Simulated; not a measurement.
System: CeAlSb₂, space group P1 (No. 1), 8 atoms in the cell, a cell with substituted atoms.

```xyz
8
Lattice="2.3631 4.0695 -0.0107 -2.2779 4.0202 0.0456 -0.1533 0.0548 12.7144" Properties=species:S:1:pos:R:3 pbc="T T T"
Ce    2.0341    4.0165    2.4570
Ce   -2.3179    4.2058   10.5867
Sb   -0.4556    2.4792   12.5458
Sb    0.0030    5.2120    0.0691
Sb    0.2232    2.6550    4.7964
Sb   -0.0748    5.3687    8.0740
Al   -0.0932    2.7036    7.4562
Al    0.2151    5.4519    5.3824
```

Computed with an electronic-structure code: DFT with PBE, PAW plane waves, spin-polarised, 5×5×2 k mesh, 420 eV cutoff.

What Bader charges does it give?

The Bader charges are Ce +1.27 e, Al from +1.11 to +1.19 e and Sb from −1.74 to −0.70 e. Summed over the cell, Ce gives up most (2.5 e) and Sb takes most (4.8 e). The charges of the Sb atoms differ by up to 1.04 e, so they sit on unlike sites. Sb has the largest basins, 37.7 Å³ on average, and Al the smallest, 15.4 Å³.

The run may have settled in a state above the lowest, so this need not be the ground state. The structure was built from a prototype or by substitution, so it need not be a known phase.

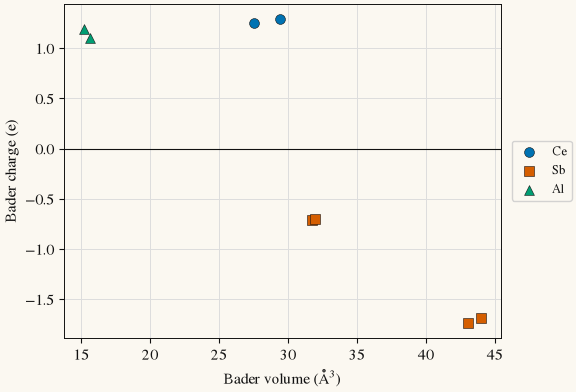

Bader charges of the atoms (positive: electrons lost), against the volumes of their basins.

Cost: the run behind this (8 atoms in its input) took 2.8 min on 2 threads (processor not recorded). The program was a development build.
